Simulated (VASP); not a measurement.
# CdSe (F-43m): a series in biaxial strain in the (001) plane

Wanted: the response of CdSe to biaxial strain in the (001) plane, as a table, with a fit that predicts a row left out.

Main program and level: VASP 6.6.1; LDA; plane waves and PAW (Cd, Se); cell typed or built by script, in the first sound run; inputs show where later runs differ.

### 1. Starting point

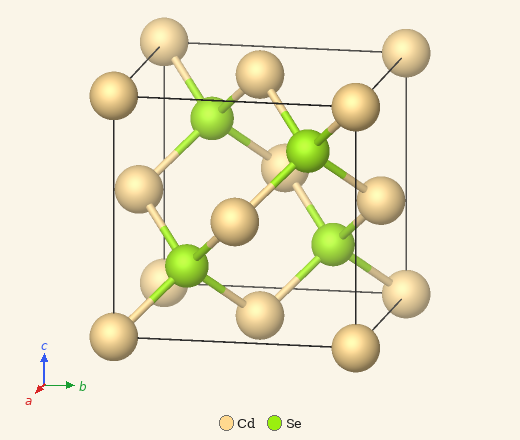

The cell as given, slightly off an axis (cadmium orange, selenium green). This picture shows the conventional cell, with its axes. Bonds to atoms that aren't drawn are left out. Some periodic images of atoms are drawn too.

Structure file:

```xyz
2
Lattice="0.0000 3.0250 3.0250 3.0250 0.0000 3.0250 3.0250 3.0250 0.0000" Properties=species:S:1:pos:R:3 pbc="T T T"
Cd    0.0000    0.0000    0.0000
Se    1.5125    1.5125    1.5125
```

### 2. Relax the crystal, LDA

The series starts from the cell that this level prefers, so that zero strain is near zero stress.

This step took 2 runs in a row; the last is shown.

Level: LDA; plane waves and PAW (Cd, Se); cell typed or built by script.

INCAR reads:

```
SYSTEM = CdSe
PREC = Accurate
ENCUT = 450
EDIFF = 1E-07
NELM = 120
ISMEAR = 0
SIGMA = 0.02
LREAL = .FALSE.
ALGO = Normal
GGA = CA
NBANDS = 15
LASPH = .TRUE.
LORBIT = 11
LWAVE = .FALSE.
LCHARG = .FALSE.
KPAR = 16
IBRION = 2
NSW = 40
ISIF = 3
EDIFFG = -0.005
POTIM = 0.4
```

POSCAR reads:

```
CdSe
1.0
    0.0000000000      3.0102352751      3.0102352751
    3.0102352751      0.0000000000      3.0102352751
    3.0102352751      3.0102352751      0.0000000000
Cd Se
1 1
Direct
    0.0000000000      0.0000000000      0.0000000000
    0.2500000000      0.2500000000      0.2500000000
```

KPOINTS reads:

```
Automatic mesh
0
Gamma
9 9 9
0 0 0
```

Potentials, in the order of the species: Cd and Se (LDA family, release 64).

On the command line:

```console
mpirun -np 16 vasp_std
```

Output:

```text
[banner, memory and clock lines left out]
running   16 mpi-ranks, on    1 nodes
[...]
|                                                                             |
|           W    W    AA    RRRRR   N    N  II  N    N   GGGG   !!!           |
|           W    W   A  A   R    R  NN   N  II  NN   N  G    G  !!!           |
|           W    W  A    A  R    R  N N  N  II  N N  N  G       !!!           |
|           W WW W  AAAAAA  RRRRR   N  N N  II  N  N N  G  GGG   !            |
|           WW  WW  A    A  R   R   N   NN  II  N   NN  G    G                |
|           W    W  A    A  R    R  N    N  II  N    N   GGGG   !!!           |
|                                                                             |
|     For optimal performance we recommend to set                             |
|       NCORE = 2 up to number-of-cores-per-socket                            |
|     NCORE specifies how many cores store one orbital (NPAR=cpu/NCORE).      |
|     This setting can greatly improve the performance of VASP for DFT.       |
[...]
|     Unfortunately you need to use the default for GW and RPA                |
|     calculations (for HF NCORE is supported but not extensively tested      |
|     yet).                                                                   |
|                                                                             |

 LDA part: xc-table for (Slater(with rela. corr.)+CA(PZ))
 , standard interpolation
 POSCAR, INCAR and KPOINTS ok, starting setup
[...]
entering main loop
       N       E                     dE             d eps       ncg     rms          rms(c)
DAV:   1     0.101608436630E+03    0.10161E+03   -0.81555E+03  1058   0.960E+02
DAV:   2    -0.319394261801E+01   -0.10480E+03   -0.98807E+02  1239   0.254E+02
DAV:   3    -0.711613717192E+01   -0.39222E+01   -0.39144E+01  1309   0.512E+01
DAV:   4    -0.713291401481E+01   -0.16777E-01   -0.16776E-01  1267   0.333E+00
[...]
DAV:  11    -0.676197850730E+01   -0.45949E-05   -0.17463E-05  1113   0.373E-02    0.124E-02
DAV:  12    -0.676197807923E+01    0.42807E-06   -0.17261E-06  1344   0.198E-02    0.468E-03
DAV:  13    -0.676197812872E+01   -0.49491E-07   -0.21885E-07  1127   0.299E-03
   1 F= -.67619781E+01 E0= -.67619781E+01  d E =-.676198E+01
[...]
reached required accuracy - stopping structural energy minimisation
```

It took 5.6 s on 16 MPI ranks of Intel Xeon Platinum 8488C (Sapphire Rapids), shared host; peak memory 2.6 GiB; 74 s of CPU time.

Lines that name or quote the potential files are left out of all logs, and their timing lines are given in words.

OUTCAR, selected parts (step 2):

```text
  Total       -0.0057860     -0.0057860     -0.0057860      0.0000000      0.0000000      0.0000000
  in kB       -0.1699248     -0.1699248     -0.1699248      0.0000000      0.0000000      0.0000000
  external PRESSURE =      -0.1699248 kB  Pullay stress =       0.0000000 kB

 POSITION                                       TOTAL-FORCE (eV/Angst)
 -----------------------------------------------------------------------------------
      0.00000      0.00000      0.00000         0.000000      0.000000      0.000000
      1.50512      1.50512      1.50512        -0.000000     -0.000000     -0.000000
 -----------------------------------------------------------------------------------
    total drift:                               -0.000000     -0.000000     -0.000000

  FREE ENERGIE OF THE ION-ELECTRON SYSTEM (eV)
  ---------------------------------------------------
  free  energy   TOTEN  =        -6.7619781287 eV

  energy  without entropy=       -6.7619781287  energy(sigma->0) =       -6.76197813

 reached required accuracy - stopping structural energy minimisation

[... 3 further parts left out ...]
[key lines of the parts left out:]
E-fermi :   1.2255
```

Read from the output:

* energy(sigma→0) of the program: -6.7620 eV
* stress, compression positive: xx, yy, zz -0.02, -0.02, -0.02 GPa
* volume: 54.555 Å³
* ionic steps: 1

### 3. Strain along the normal, LDA

One member in full: the plane is strained by 2 %, and the strain along the normal is moved by secant steps until the normal stress is under 0.012 GPa or five steps are spent; the atoms relax at each step.

This step took 3 runs, each at a new trial strain with the atoms of the one before; the last is shown.

Level: LDA; plane waves and PAW (Cd, Se); cell typed or built by script.

Edit INCAR of step 2 so:

```diff
@@ -15,7 +15,7 @@
 LCHARG = .FALSE.
-KPAR = 16
-IBRION = 2
-NSW = 40
-ISIF = 3
-EDIFFG = -0.005
-POTIM = 0.4
+KPAR = 4
+IBRION = 1
+NSW = 25
+ISIF = 2
+EDIFFG = -0.004
+POTIM = 0.3
```

POSCAR reads:

```
CdSe
1.0
    0.0000000000      3.0704399810      2.9185058110
    3.0704399810      0.0000000000      2.9185058110
    3.0704399810      3.0704399810      0.0000000000
Cd Se
1 1
Direct
    0.0000000000      0.0000000000      0.0000000000
    0.2500000000      0.2500000000      0.2500000000
```

KPOINTS is that of step 2.

On the command line:

```console
mpirun -np 4 vasp_std
```

Output:

```text
[banner, memory and clock lines left out]
running    4 mpi-ranks, on    1 nodes
[...]
LDA part: xc-table for (Slater(with rela. corr.)+CA(PZ))
 , standard interpolation
 POSCAR, INCAR and KPOINTS ok, starting setup
[...]
entering main loop
       N       E                     dE             d eps       ncg     rms          rms(c)
DAV:   1     0.995635519615E+02    0.99564E+02   -0.82635E+03  2314   0.964E+02
DAV:   2    -0.336329346039E+01   -0.10293E+03   -0.97989E+02  2712   0.251E+02
DAV:   3    -0.711314538769E+01   -0.37499E+01   -0.37429E+01  2684   0.503E+01
DAV:   4    -0.712893074180E+01   -0.15785E-01   -0.15785E-01  2789   0.322E+00
[...]
DAV:  11    -0.675636718419E+01   -0.47042E-05   -0.17922E-05  2663   0.379E-02    0.125E-02
DAV:  12    -0.675636672302E+01    0.46116E-06   -0.18762E-06  2712   0.204E-02    0.449E-03
DAV:  13    -0.675636677624E+01   -0.53216E-07   -0.24648E-07  2544   0.313E-03
   1 F= -.67563668E+01 E0= -.67563668E+01  d E =-.675637E+01
 BRION: g(F)=  0.279E-46 g(S)=  0.000E+00
 reached required accuracy - stopping structural energy minimisation
```

Wall time 18 s (4 MPI ranks); peak memory 0.7 GiB.

From OUTCAR (step 3):

```text
  Total       -0.2982496     -0.2982496      0.0002157      0.0000000      0.0000000      0.0000000
  in kB       -8.6835761     -8.6835761      0.0062805      0.0000000      0.0000000      0.0000000
  external PRESSURE =      -5.7869573 kB  Pullay stress =       0.0000000 kB

 POSITION                                       TOTAL-FORCE (eV/Angst)
 -----------------------------------------------------------------------------------
      0.00000      0.00000      0.00000        -0.000000     -0.000000      0.000000
      1.53522      1.53522      1.45925         0.000000      0.000000     -0.000000
 -----------------------------------------------------------------------------------
    total drift:                               -0.000000     -0.000000     -0.000000

  FREE ENERGIE OF THE ION-ELECTRON SYSTEM (eV)
  ---------------------------------------------------
  free  energy   TOTEN  =        -6.7563667762 eV

  energy  without entropy=       -6.7563667762  energy(sigma->0) =       -6.75636678

[... 1 part as in an earlier step ...]

[... 3 further parts left out ...]
[key lines of the parts left out:]
E-fermi :   1.2121
```

Numbers from this step:

* energy(sigma→0) of the program: -6.7564 eV
* stress, compression positive: xx, yy, zz -0.87, -0.87, 0.00 GPa
* ionic steps: 1

### 4. Band edges, HSE06

Short lines in KPOINTS_OPT sample the zone centre along and across the axis, for masses, and the other valleys.

Level: HSE06; plane waves and PAW (Cd, Se); cell typed or built by script.

INCAR reads:

```
SYSTEM = CdSe
PREC = Accurate
ENCUT = 450
EDIFF = 1E-06
NELM = 100
ISMEAR = 0
SIGMA = 0.02
LREAL = .FALSE.
ALGO = Normal
LHFCALC = .TRUE.
AEXX = 0.25
GGA = PE
HFSCREEN = 0.2
LASPH = .TRUE.
NBANDS = 14
PRECFOCK = Fast
LWAVE = .FALSE.
LCHARG = .FALSE.
KPAR = 4
```

POSCAR is that of step 3.

KPOINTS reads:

```
Automatic mesh
0
Gamma
5 5 5
0 0 0
```

KPOINTS_OPT reads:

```
Line mode
6
Line-mode
Reciprocal
  0.00000000   0.00000000   0.00000000
  0.02322473   0.02322473   0.00000000

  0.00000000   0.00000000   0.00000000
  0.00000000  -0.02443379  -0.02443379

  0.31000000   0.31000000   0.00000000
  0.50000000   0.50000000   0.00000000

  0.00000000   0.31000000   0.31000000
  0.00000000   0.50000000   0.50000000

  0.45000000   0.45000000   0.45000000
  0.50000000   0.50000000   0.50000000

  0.45000000   0.00000000   0.00000000
  0.50000000   0.00000000   0.00000000

  0.42500000   0.42500000   0.00000000
  0.42500000   0.44943379   0.02443379

  0.50000000   0.50000000   0.50000000
  0.48272270   0.51727730   0.50000000
```

On the command line:

```console
mpirun -np 4 vasp_std
```

Output:

```text
[banner, memory and clock lines left out]
running    4 mpi-ranks, on    1 nodes
[...]
|                                                                             |
|               ----> ADVICE to this user running VASP <----                  |
|                                                                             |
|     You enforced a specific xc type in the INCAR file but a different       |
|     [... a line on the potential file left out ...]
|     I HOPE YOU KNOW WHAT YOU ARE DOING!                                     |
|                                                                             |

 LDA part: xc-table for (Slater+PW92), standard interpolation
 found WAVECAR, reading the header
 POSCAR, INCAR and KPOINTS ok, starting setup
[...]
reading WAVECAR
 the WAVECAR file was read successfully
 initial charge from wavefunction
 entering main loop
       N       E                     dE             d eps       ncg     rms          rms(c)
DAV:   1    -0.685781418701E+01   -0.68578E+01   -0.11808E+00   504   0.126E+01    0.342E+00
DAV:   2    -0.684953234555E+01    0.82818E-02   -0.87809E-02   570   0.443E+00    0.177E+00
DAV:   3    -0.684325909442E+01    0.62733E-02   -0.15096E-02   588   0.163E+00    0.105E+00
DAV:   4    -0.684228461750E+01    0.97448E-03   -0.20186E-03   546   0.457E-01    0.639E-01
DAV:   5    -0.684210069284E+01    0.18392E-03   -0.32211E-04   540   0.144E-01    0.379E-01
DAV:   6    -0.684205107136E+01    0.49621E-04   -0.43697E-05   546   0.552E-02    0.220E-01
DAV:   7    -0.684203303625E+01    0.18035E-04   -0.82879E-06   534   0.251E-02    0.126E-01
DAV:   8    -0.684202812396E+01    0.49123E-05   -0.40515E-06   528   0.158E-02    0.711E-02
DAV:   9    -0.684202746295E+01    0.66100E-06   -0.16658E-06   528   0.979E-03
   1 F= -.68420275E+01 E0= -.68420275E+01  d E =-.344971E-29
 Start KPOINTS_OPT (optional k-point list driver)
k-point batch [1-18\48]
       N       E                     dE             ncg
DAV:   1     0.490825848870E+03   -0.30081E+04      512
DAV:   2    -0.184201988742E+04   -0.23328E+04      594
DAV:   3    -0.198480450657E+04   -0.14278E+03      564
DAV:   4    -0.198646443957E+04   -0.16599E+01      618
DAV:   5    -0.198647233310E+04   -0.78935E-02      606
DAV:   6    -0.198647240480E+04   -0.71700E-04      552
DAV:   7    -0.198647240593E+04   -0.11260E-05      496
DAV:   8    -0.198647240598E+04   -0.48381E-07      390
[...]
k-point batch [37-48\48]
       N       E                     dE             ncg
DAV:   1     0.306767757063E+04   -0.61902E+04      344
DAV:   2     0.156639308272E+04   -0.15013E+04      384
DAV:   3     0.148663039052E+04   -0.79763E+02      426
DAV:   4     0.148572088898E+04   -0.90950E+00      384
DAV:   5     0.148571641383E+04   -0.44751E-02      408
DAV:   6     0.148571638482E+04   -0.29009E-04      366
DAV:   7     0.148571638452E+04   -0.30163E-06      288
```

Run time: 9.7 min. Hardware: 4 MPI ranks; peak memory 1.2 GiB.

OUTCAR, selected parts (step 4):

```text
  LATTYP: Found a body centered tetragonal cell.
 ALAT       =     4.3422578636
 C/A-ratio  =     1.3442342222

 Subroutine GETGRP returns: Found  8 space group operations
 (whereof  8 operations were pure point group operations)

The static configuration has the point symmetry D_2d.

 Found     18 irreducible k-points:

   k-points           NKPTS =     18   k-points in BZ     NKDIM =    125   number of bands    NBANDS=     14

   dimension x,y,z NGX =    30 NGY =   30 NGZ =   30
   dimension x,y,z NGXF=    60 NGYF=   60 NGZF=   60

   ENCUT  =  450.0 eV  33.07 Ry    5.75 a.u.   7.33  7.33  7.51*2*pi/ulx,y,z

   NELECT =      18.0000    total number of electrons

  exchange ACFDT corr.  =         0.00000000  see jH, gK, PRB 81, 115126

 E-fermi :   0.9263

 k-point     1 :       0.0000    0.0000    0.0000
  band No.  band energies     occupation
    ...
      5      -8.1595      2.00000
      6      -8.1468      2.00000
      7       0.6227      2.00000
      8       0.6227      2.00000
      9       0.7733      2.00000
     10       2.2939      0.00000
     11       7.7096      0.00000
     12       7.7096      0.00000
     13       7.7139      0.00000
     14      11.8180      0.00000

 k-point     2 :       0.2000    0.0000    0.0000
  band No.  band energies     occupation
    ...
      5      -8.1559      2.00000
      6      -8.1502      2.00000
      7      -1.5072      2.00000
      8       0.2843      2.00000
      9       0.4364      2.00000
     10       3.7993      0.00000
     11       7.4774      0.00000
     12       8.0932      0.00000
     13       8.2633      0.00000
     14      11.6936      0.00000

 POSITION                                       TOTAL-FORCE (eV/Angst)
 -----------------------------------------------------------------------------------
      0.00000      0.00000      0.00000        -0.000000     -0.000000      0.000000
      1.53522      1.53522      1.45925         0.000000      0.000000     -0.000000
 -----------------------------------------------------------------------------------
    total drift:                               -0.000002     -0.000002     -0.000001

  FREE ENERGIE OF THE ION-ELECTRON SYSTEM (eV)
  ---------------------------------------------------
  free  energy   TOTEN  =        -6.8420274630 eV

  energy  without entropy=       -6.8420274630  energy(sigma->0) =       -6.84202746

[... 1 part as in an earlier step ...]

[... 7 further parts left out ...]
```

Read from the output:

| Property | Result |
| --- | --- |
| energy(sigma→0) of the program | -6.8420 eV |

### 5. All members

Hybrid runs start from orbitals of a short LDA run, not shown.

Runs beyond LDA use the data sets made with LDA; this shifts their levels slightly, and their total energies have another zero.

The other members went through these steps as far as the tables show, with the same cutoff and, step by step, the same mesh; 40 runs are not shown. The session took 8.2 core hours (wall time by ranks) on a shared machine.

```csv
in-plane strain (%),strain along the normal (%),"in-plane stress, tension positive (GPa)",energy above the unstrained row (meV/atom),"gap on the mesh, LDA (eV)"
-2.000,2.877,-0.960,3.486,0.387
-1.500,2.159,-0.710,1.984,0.398
-1.000,1.439,-0.466,0.917,0.408
-0.500,0.711,-0.228,0.250,0.418
0,-0.026,0.003,0.000,0.425
0.500,-0.783,0.222,0.151,0.394
1.000,-1.528,0.444,0.670,0.363
1.500,-2.265,0.668,1.556,0.333
2.000,-3.047,0.868,2.805,0.304
```

Slopes at zero strain, from cubics through all rows: strain ratio -1.481, stress over strain 46 GPa. For a cubic crystal strained in (001) the ratio is −2C₁₂/C₁₁.

Band edges at HSE06, counted from the valence-band top at Γ, with one row partly withheld:

```csv
in-plane strain (%),gap (eV),conduction band at Γ (eV),Δ or X valley along z (eV),Δ or X valley along x (eV),L valley along [111] (eV),L valley along [-111] (eV),second valence level below the top (eV),third valence level below the top (eV)
-2.000,1.611,1.612,3.975,3.788,3.392,3.392,0.000,0.178
-1.500,1.622,1.623,3.961,3.822,3.413,3.413,0.000,0.131
-1.000,1.632,1.632,3.947,3.857,3.431,3.431,0.000,0.085
-0.500,?,?,3.935,3.891,3.446,3.446,0.000,0.041
0,1.647,1.647,3.922,3.923,3.456,3.456,0.001,0.001
0.500,1.614,1.614,3.871,3.916,3.424,3.424,0.041,0.041
1.000,1.582,1.582,3.823,3.911,3.391,3.391,0.079,0.079
1.500,1.550,1.551,3.780,3.908,3.357,3.357,0.115,0.115
2.000,1.520,1.520,3.736,3.905,3.322,3.322,0.150,0.150
```

Conduction masses, in electron masses:

```csv
in-plane strain (%),"conduction mass at Γ, along the axis","conduction mass at Γ, across it"
-2.000,0.115,0.113
-1.500,0.115,0.112
-1.000,0.114,0.113
-0.500,0.114,0.113
0,0.113,0.113
0.500,0.112,0.113
1.000,0.111,0.113
1.500,0.111,0.113
2.000,0.110,0.112
```

### 6. A fit to the known rows

The quantity to fit is the conduction level at Γ above the mean of the three top valence levels at HSE06: 1.671, 1.666, 1.660, 1.648, 1.642, 1.635, 1.628, 1.621 eV in the rows shown.

Fitting a parabola to the 8 known rows (e: strain in %) gives E = − 4.97e-4 e² − 0.01269 e + 1.648 in eV; the residuals are 1.5e-4 eV r.m.s.

For the withheld row, e = -0.5, the fit gives 1.6543 eV.

### 7. The withheld row

The calculation gives 1.6542 eV, so the prediction is 0.0001 eV too high.

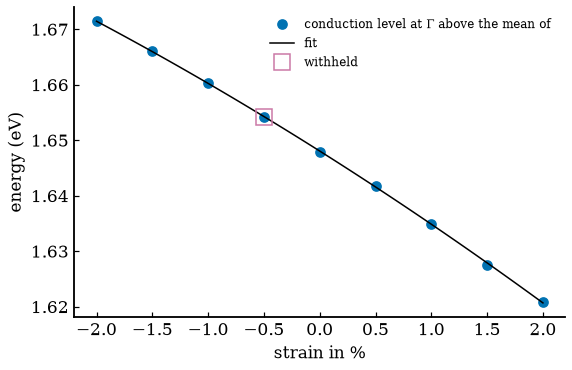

The rows, the fit and the withheld row.

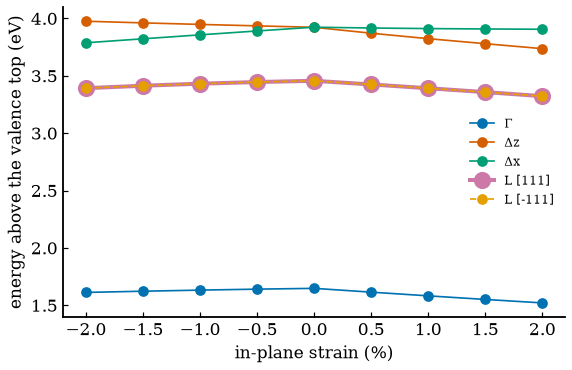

Conduction valleys at HSE06.

### 8. Outcome

| Quantity | Value |
| --- | --- |
| ratio of normal to in-plane strain | -1.481 |
| biaxial modulus | 46 GPa |
| gap of the unstrained cell, HSE06 | 1.65 eV |
| slope at zero strain of the conduction level at Γ above the mean of the three top valence levels, HSE06 | -13 meV per % |
| error of the predicted row | 0.1 meV |
| valence shear potential \|b\|, HSE06 | 1.10 eV |

**Reading.** As a check, the curvature of the energy gives 46 GPa for the same modulus (energy per volume = M × strain²), 1 % from the slope of the stress. At HSE06 the lowest conduction valley is Γ throughout, and the gap runs between 1.52 and 1.65 eV. Without spin-orbit coupling the three valence levels split by 3|b| times the difference of the strains; the rows within 1 % give |b| = 1.10 eV. Hole masses are left out throughout, since the top bands are degenerate or cross in many series; of conduction masses, those of the Γ, L and (for Si and Ge under (001) strain) Δ valleys are kept where they change by under an eighth between rows. HSE06 ran on a coarser mesh than the semilocal levels. Spin-orbit coupling is left out at HSE06, so the valence splittings there lack it. Δ or X levels are the lowest on their line, refined by a parabola unless they lie at X; the gap is read from all points sampled and can differ from the lowest valley by some meV, or by tens of meV where strain moves the valence top off Γ. Temperature, zero-point motion and excitons are left out.

[Lines on the potential files, build, host, timing and source positions are cut from VASP's logs without a mark.]

[Logs are printed without paths, hosts, clocks, repeated set-up lines and the standing remarks that a program may print on its own settings, such as how far it seeks lower states.]

[Hosts, paths, dates, database ids (printed as entryN), source tags and the programs' standing remarks are cut or masked in the printed files.]

[In band tables of VASP the shares of atoms and orbitals are scaled to a sum of 1 inside the atoms' spheres.]
